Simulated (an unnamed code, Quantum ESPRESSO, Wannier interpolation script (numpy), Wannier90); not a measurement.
# 2H MnSe2 monolayer in the unnamed code and in Quantum ESPRESSO with Wannier90, part 2 of 3

The same cell of 2H MnSe2 monolayer goes through two programs. Which numbers are robust?

unnamed code, and Quantum ESPRESSO with Wannier90; PBE, plane waves, spinors with spin–orbit coupling; Wannier interpolation.

So far. Step 4 (Self-consistent run, the unnamed code): The run ends ferromagnetic, in the typed pattern. Step 5 (Topological invariants): The lowest 47 bands and the next ones touch, or come too close for this mesh to tell, so no index of the whole zone is read.

## 7. Berry-phase sums

Level of this step: Wannier interpolation of PBE plane-wave DFT on spinors with spin-orbit coupling, norm-conserving fully relativistic potentials; rigid bands, intrinsic parts; majority spin along the axis (Wannier interpolation script (numpy)).

The Berry curvature peaks sharply where spin–orbit coupling splits states near the Fermi energy, so the sum is repeated on finer meshes, and a temperature smooths the occupation step.

A script picks the subspace from the projections, lowers the spread by a short descent, and takes spin and orbital operators from the orthonormalised projections. Pairs of states closer than 0.02 eV are damped in the spin and orbital sums (the key broadening serves the optics alone). Meshes are rounded to multiples of the Wannier mesh, and the results are averaged over the point group, which imposes its zeros and equalities. The tops of the windows are set anew from the energies on the Wannier mesh. The cell holds 16.4 Å along the normal, vacuum included. Logs give S/cm of that cell; tables and results give the sheet's conductance, and components with a current or field along the normal have no meaning. The axis is that of the majority spin, which the programs print as a positive magnetization.

File berry.in:

```
seed = w
model = projections
fermi_energy = 1.15504
temperature = 100
threads = 4
electrons = 19
moments = 0.000 -0.000 2.356  -0.000 -0.000 -0.095  -0.000 0.000 -0.095
meshes = 55 55 1  120 120 1  180 180 1
reduce_mesh = true
outer_window = -13.89 11.99
frozen_window = -13.89 4.16
subspace_iterations = 15
spread_steps = 150
start = atomic
broadening = 0.1
plane = -0.5 -0.5 -0.0  1 0 0  0 1 0
plane_points = 61
node_window = 0.2
node_mesh = 14
tight_binding_limit = true
bands_file = bands.tsv
path = 0 0 0  0.5 -0 0  0.33333333 0.33333333 0  0 0 0
check_window = 1.5
```

The run is started by

```
$ python berry.py berry.in
```

The program printed:

```text
Wannier interpolation of Berry-phase quantities

 bands 76, functions 28, k-points 25 (5 5 1), neighbours 8
 states in the outer window: 44 to 47; frozen: 26 to 26
 subspace: Omega_I = 31.6628 A^2 after 15 iterations; least singular value of the projections 3.05e-01; spread descent 150 steps; share on the trial orbitals 0.9816
 total spread 38.6363 A^2
   n      centre (A)                     spread (A^2)
   1    0.0001    0.0057    8.1749     3.7759
   2    0.0000    0.0206    8.1750     4.2049
   3    0.0000    0.0026    8.1750     0.6711
   4    0.0000    0.0077    8.1750     1.0064
   5    0.0000   -0.0051    8.1750     0.6573
   6    0.0000   -0.0095    8.1750     0.8035
[...]
sums are averaged over 12 operations of the point group (6 with time reversal)
 Fermi level of the model for 19 electrons at 100 K: 1.1442 eV (-11 meV from the typed one)

 bands on the path within 1.5 eV of the Fermi level: miss against the run's own, r.m.s. 15.9 meV, largest 63 meV (520 levels)
 model ready after 4 s

 anomalous Hall conductivity at the Fermi level (S/cm)
   mesh            T = 0: yz          zx          xy    |  T: yz          zx          xy       seconds   points summed
   55   55    1          0.0         0.0       -16.1  |         0.0         0.0       -18.6       1.0      3025
  120  120    1          0.0         0.0       -34.5  |         0.0         0.0       -34.1       0.9      2725
  180  180    1          0.0         0.0       -33.8  |         0.0         0.0       -35.4       1.9      5875
 mesh 55 55 1: spin Hall z:xy x:yz y:zx       0.1       2.0       1.0; orbital     332.4    -128.6      32.1; Nernst   0.000   0.000  -0.027
 mesh 120 120 1: spin Hall z:xy x:yz y:zx       0.7       1.9       1.0; orbital     331.1    -128.0      32.6; Nernst   0.000   0.000   0.035
 mesh 180 180 1: spin Hall z:xy x:yz y:zx       0.6       1.8       0.9; orbital     331.5    -127.8      32.4; Nernst   0.000   0.000   0.026
 without the off-diagonal position elements, mesh 120 120 1, at T:         0.0         0.0       -33.4
 largest part removed by the averaging on the shifted mesh 55 55 1 (noise of model and mesh): ahc 0, shc 66, ohc 20

 at the Fermi level, T = 100 K: states below 19.000, density of states 2.712 /eV a cell
 anomalous Nernst conductivity yz zx xy (A/(m K)):     0.000     0.000     0.026
 plasma energies xx yy zz (eV):    2.236    2.236    0.000
 spin moment of the model (muB):    0.000    0.000    2.257
 orbital moment about the atoms (muB):   0.0000   0.0000   0.0846
 spin Hall conductivity ((hbar/e) S/cm); rows current, columns field
   x         0.0        0.0        0.0
             0.0        0.0        1.8
             0.0       -0.9        0.0
   y         0.0        0.0       -1.8
             0.0        0.0        0.0
             0.9        0.0        0.0
   z         0.0        0.6        0.0
            -0.6        0.0        0.0
             0.0        0.0        0.0
 orbital (atom-centred) Hall conductivity ((hbar/e) S/cm); rows current, columns field
   x         0.0        0.0        0.0
             0.0        0.0     -127.8
             0.0      -32.4        0.0
   y         0.0        0.0      127.8
             0.0        0.0        0.0
            32.4        0.0        0.0
   z         0.0      331.5        0.0
          -331.5        0.0        0.0
             0.0        0.0        0.0
[...]
curvature map on 61 x 61 points: largest |Omega| x y z (A^2)        2.1        2.4       75.2

 touching points of neighbouring bands within 0.2 eV: 0 found (0 s; the search isn't exhaustive)
    k (fractional)              lower band  E-EF (eV)  Chern number

 done after 10 s
```

Wall time 10 s (4 threads of Arm Neoverse V2, shared host); peak memory 0.15 GiB; 24 s of CPU time.

The model follows the run's bands within 1.5 eV of the Fermi energy to 16 meV r.m.s. and 63 meV at worst, inside the 50 and 400 meV that were set as limits.

On the meshes from coarse to fine the Hall conductance at 100 K reads -0.078, -0.144 and -0.149 e²/h. The last step changes it by about 4 %.

On the meshes from coarse to fine the spin Hall component z:xy at 100 K reads 0.000, 0.003 and 0.003 (hbar/e) e²/h. The value is small.

T = 100 K, mesh [180, 180, 1]. Anomalous Hall conductivity, xy against shift of the Fermi energy, zero at the neutral filling:

```
shift of the Fermi energy (eV)  anomalous Hall conductivity, xy (e²/h)
                          -1.4                                   0.428
                          -1.2                                   0.146
                          -1.0                                   0.012
                          -0.8                                   0.029
                          -0.6                                 -0.0450
                          -0.4                                   0.012
                          -0.2                                  -0.053
                           0.0                                  -0.149
                           0.2                                  -0.328
                           0.4                                  -0.249
                           0.6                                  -0.340
                           0.8                                  -0.484
                           1.0                                  -0.695
                           1.2                                  -0.868
                           1.4                                   -1.26
```

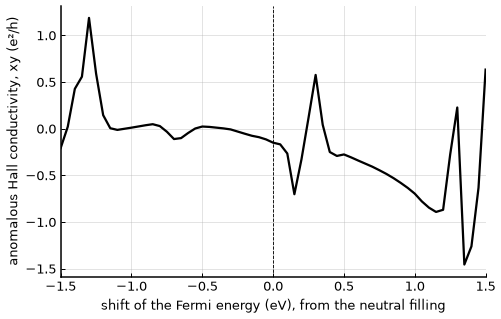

Anomalous Hall conductivity, xy, plotted against shift of the Fermi energy.

T = 100 K, mesh [180, 180, 1]. Spin Hall conductivity, z:xy against shift of the Fermi energy, zero at the neutral filling:

```
shift of the Fermi energy (eV)  spin Hall conductivity, z:xy ((hbar/e) e²/h)
                          -1.4                                         0.263
                          -1.2                                         0.178
                          -1.0                                         0.008
                          -0.8                                        -0.006
                          -0.6                                        0.0220
                          -0.4                                         0.003
                          -0.2                                         0.007
                           0.0                                       0.00300
                           0.2                                        -0.198
                           0.4                                         0.021
                           0.6                                         0.179
                           0.8                                         0.248
                           1.0                                         0.349
                           1.2                                         0.423
                           1.4                                         0.347
```

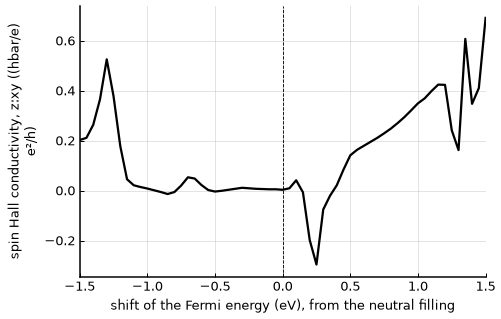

Spin Hall conductivity, z:xy, plotted against shift of the Fermi energy.

## 8. The state with spin–orbit coupling, Quantum ESPRESSO

The second program starts from the same cell and the same pattern of moments (typed as fractions of the valence charge, somewhat larger).

Starting order: parallel moments, majority spin along (0.00, 0.00, 1.00).

File scf.in:

```
&control
  calculation = 'scf', prefix = 'w', outdir = './tmp', pseudo_dir = './pseudo'
/
&system
  ibrav = 0, nat = 3, ntyp = 2
  ecutwfc = 82
  occupations = 'smearing', smearing = 'fd', degauss = 0.003675
  nbnd = 59
  noncolin = .true., lspinorb = .true.
  starting_magnetization(1) = 0.400, angle1(1) = 0.0000, angle2(1) = 0.0000
/
&electrons
  conv_thr = 1e-09, mixing_beta = 0.4, mixing_mode = 'plain', electron_maxstep = 100
/
CELL_PARAMETERS angstrom
 3.35245326 -0.00000000 0.00000000
 -1.67622663 2.90330969 0.00000000
 0.00000000 0.00000000 16.35000000
ATOMIC_SPECIES
 Mn 1.0 Mn.upf
 Se 1.0 Se.upf
ATOMIC_POSITIONS crystal
 Mn -0.00000000 -0.00000000 0.50000000
 Se 0.33333333 0.66666667 0.59282819
 Se 0.33333333 0.66666667 0.40717181
K_POINTS automatic
 7 7 1 0 0 0
```

The run is started by

```
$ OMP_NUM_THREADS=1 mpirun -n 4 pw.x -nk 4 -in scf.in > scf.out
```

The program printed:

```text
[excerpt: banner, timings and solver notes left out]
Program PWSCF v.7.5 starts
     bravais-lattice index     =            0
     lattice parameter (alat)  =       6.3352  a.u.
     unit-cell volume          =    1073.9163 (a.u.)^3
     number of atoms/cell      =            3
     number of atomic types    =            2
     number of electrons       =        47.00
     number of Kohn-Sham states=           59
[...]
Called by *egterg:
     Called by h_psi:
     General routines
     Parallel routines
=------------------------------------------------------------------------------=
   JOB DONE.
=------------------------------------------------------------------------------=
=------------------------------------------------------------------------------=
   JOB DONE.
=------------------------------------------------------------------------------=
[key lines of the parts left out:]
total magnetization       =     0.00    -0.00     2.22 Bohr mag/cell
!    total energy              =    -702.73801572 Ry
the Fermi energy is     1.1549 ev
convergence has been achieved in  16 iterations
```

Read from the output:

| Property | Result |
| --- | --- |
| Fermi energy | 1.155 eV |
| magnetization | 0, 0, 2.22 μB |
| absolute magnetization | 3.03 μB |

The run ends ferromagnetic, in the typed pattern.

## 9. States on the Wannier mesh

This interface needs every point of a uniform mesh, without symmetry, and many empty states for the outer window.

File nscf.in:

```
&control
  calculation = 'nscf', prefix = 'w', outdir = './tmp', pseudo_dir = './pseudo', verbosity = 'low'
/
&system
  ibrav = 0, nat = 3, ntyp = 2
  ecutwfc = 82
  occupations = 'smearing', smearing = 'fd', degauss = 0.003675
  nbnd = 122
  noncolin = .true., lspinorb = .true.
  starting_magnetization(1) = 0.400, angle1(1) = 0.0000, angle2(1) = 0.0000
  nosym = .true., noinv = .true.
/
&electrons
  conv_thr = 1e-09, mixing_beta = 0.4, mixing_mode = 'plain', electron_maxstep = 100, diago_full_acc = .true.
/
CELL_PARAMETERS angstrom
 3.35245326 -0.00000000 0.00000000
 -1.67622663 2.90330969 0.00000000
 0.00000000 0.00000000 16.35000000
ATOMIC_SPECIES
 Mn 1.0 Mn.upf
 Se 1.0 Se.upf
ATOMIC_POSITIONS crystal
 Mn -0.00000000 -0.00000000 0.50000000
 Se 0.33333333 0.66666667 0.59282819
 Se 0.33333333 0.66666667 0.40717181
K_POINTS crystal
25
 0.0000000000 0.0000000000 0.0000000000 0.04000000
 0.0000000000 0.2000000000 0.0000000000 0.04000000
 0.0000000000 0.4000000000 0.0000000000 0.04000000
 ... (the rest of the uniform mesh)
```

The run is started by

```
$ OMP_NUM_THREADS=1 mpirun -n 4 pw.x -nk 4 -in nscf.in > nscf.out
```

The program printed:

```text
[excerpt: banner, timings and solver notes left out]
[banner, memory and clock lines left out]
     bravais-lattice index     =            0
     lattice parameter (alat)  =       6.3352  a.u.
     unit-cell volume          =    1073.9163 (a.u.)^3
     number of atoms/cell      =            3
     number of atomic types    =            2
     number of electrons       =        47.00
     number of Kohn-Sham states=          122
     kinetic-energy cutoff     =      82.0000  Ry
     charge density cutoff     =     328.0000  Ry
[...]
16.1204  16.1291  16.1383  16.1534  16.3471  16.3758  16.3890  16.4124
    17.7827  17.8501  18.4657  18.5311  18.5516  18.5857  19.2403  19.2682
    19.3885  19.4887  19.6444  19.6661  19.9018  20.0352  20.3102  20.5088
    21.7346  21.7717  21.7814  21.8102  22.1394  22.1556  22.7468  22.7608
    23.3699  23.5093
     the Fermi energy is     1.1333 ev
     (compare with:     1.1549 eV, computed in scf)
     XML data file, pseudopotentials, collected wavefunctions
```

## 10. The interface to Wannier90

Overlaps between neighbouring points give spreads and the position operator; the spin matrices serve the spin current.

File pw2wan.in:

```
&inputpp
  outdir = './tmp', prefix = 'w', seedname = 'w'
  write_mmn = .true., write_amn = .true., write_spn = .true., spn_formatted = .true.
/
```

The run is started by

```
$ OMP_NUM_THREADS=1 mpirun -n 4 pw2wannier90.x -in pw2wan.in > pw2wannier90.out
```

The program printed:

```text
[excerpt: banner, timings and solver notes left out]
[banner, memory and clock lines left out]
     Reading nscf_save data
     ./tmp/w.save/
     IMPORTANT: XC functional enforced from input :
     Exchange-correlation= PBE
                           (   1   4   3   4   0   0   0)
     Any further DFT definition will be discarded
     Please, verify this is what you really want
     Reading collected, re-writing distributed wavefunctions
      Spin CASE ( non-collinear )
  Wannier mode is: standalone
  -----------------
  *** Reading nnkp
  -----------------
[...]
0.000000    0.000000    2.438513  2  1  1    1.000000
[... cut ...]
  *** Compute  A projections
  Number of local k points =       25
  AMN calculated
  ---------------
  *** Compute  M
  ---------------
  Number of local k points =       25
  MMN calculated
  ------------------
  *** Compute  Spin
  ------------------
  Number of local k points =       25
  SPIN calculated
  *** Orbital terms are not computed
  *** SHC terms are not computed
  ----------------
  *** Write bands
  ----------------
  *** Plot info is not printed
  *** Parity info is not printed
  ------------
  *** Stop pp
  ------------
     Internal routines:
     Internal routines:
```

## 11. Wannier90

The subspace is chosen for smoothness across the zone with the frozen states kept; with no localisation steps the functions are the projections of the trial orbitals on that subspace.

File w.win:

```
num_wann = 28
num_bands = 94
exclude_bands = 1-28
dis_win_max = 21.83
dis_froz_max = 4.15
dis_num_iter = 100
dis_conv_tol = 1e-7
dis_mix_ratio = 0.8
num_iter = 0
conv_tol = 1e-6
conv_window = 4
num_print_cycles = 50
guiding_centres = true
spinors = true
spn_formatted = true
write_u_matrices = true
begin projections
f=-0.000000,-0.000000,0.500000:s;d
f=0.333333,0.666667,0.592828:s;p
f=0.333333,0.666667,0.407172:s;p
end projections
begin unit_cell_cart
ang
 3.35245326 -0.00000000 0.00000000
 -1.67622663 2.90330969 0.00000000
 0.00000000 0.00000000 16.35000000
end unit_cell_cart
begin atoms_frac
Mn -0.00000000 -0.00000000 0.50000000
Se 0.33333333 0.66666667 0.59282819
Se 0.33333333 0.66666667 0.40717181
end atoms_frac
mp_grid = 5 5 1
begin kpoints
 0.0000000000 0.0000000000 0.0000000000
 0.0000000000 0.2000000000 0.0000000000
 0.0000000000 0.4000000000 0.0000000000
 ... (the rest of the uniform mesh)
end kpoints
```

The run is started by

```
$ OMP_NUM_THREADS=1 mpirun -n 4 wannier90.x w > wannier90.out
```

The program printed:

```text
[excerpt: banners, tables of k-points and intermediate centres left out]
                                    SYSTEM
                                    ------
                              Lattice Vectors (Ang)
                    a_1     3.352453  -0.000000   0.000000
                    a_2    -1.676227   2.903310   0.000000
                    a_3     0.000000   0.000000  16.350000
                   Unit Cell Volume:     159.13798  (Ang^3)
                        Reciprocal-Space Vectors (Ang^-1)
                    b_1     1.874205   1.082073  -0.000000
[...]
 All done: wannier90 exiting
```

Numbers from this step:

* gauge-invariant spread: 28.66 Å²
* diagonal spread: 0.03686 Å²
* off-diagonal spread: 10.34 Å²
* total spread: 39.04 Å²

Interpolated by postw90 (geninterp) along a path through the zone, the model misses the run's bands near the Fermi energy by 18 meV r.m.s. (62 meV at most).

(Part 2 of 3 ends here.)

[Logs and program files are shortened in this print: banners, set-up blocks, solver, clock and traceback lines can be left out without a mark of their own.]

[Logs are printed without paths, hosts, clocks, repeated set-up lines and the standing remarks that a program may print on its own settings, such as how far it seeks lower states.]

[Hosts, paths, dates, database ids (printed as entryN), source tags and the programs' standing remarks are cut or masked in the printed files.]

[Where a cell is said to come from a database of computed structures, the database is the Materials Project.]

[Lattice constants of own cells that a recipe calls measured were typed without a cited source.]
